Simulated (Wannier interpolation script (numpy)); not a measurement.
# Spin Hall effect in a buckled honeycomb sheet of CdS

Buckled honeycomb sheet of CdS, a = 4.250 Å in the plane, relaxed without spin–orbit coupling. The sum runs over 144 × 144 × 1 k-points of a Wannier model, built from a PBE run with spin–orbit coupling in the unnamed code on 4 × 4 × 1 points, with Fermi occupations at 300 K. The spin points along the normal z, the current along x and the field along y; exchanging x and y turns the sign.

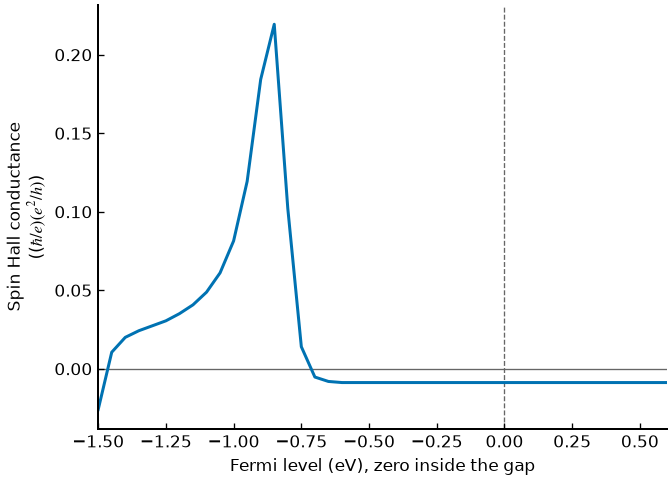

With the Fermi level in the gap the spin Hall conductance is practically zero. The curve lies farthest from zero at −0.85 eV, with 0.22 (ħ/e)(e²/h). The bands are held fixed while the Fermi level moves. Impurity scattering (skew scattering, side jump) isn't included. Whether such a sheet can be made isn't tested here.

Values given without a source come from calculations.

Cost of the run (Wannier interpolation script, sums over meshes up to 144×144×1, PBE, spin-orbit, CdS, 2 atoms, k-mesh 4×4×1, cutoff 420 eV): 3.9 s of wall time on 4 threads of Arm Neoverse V1, shared host. The earlier runs whose files it reads are not counted.
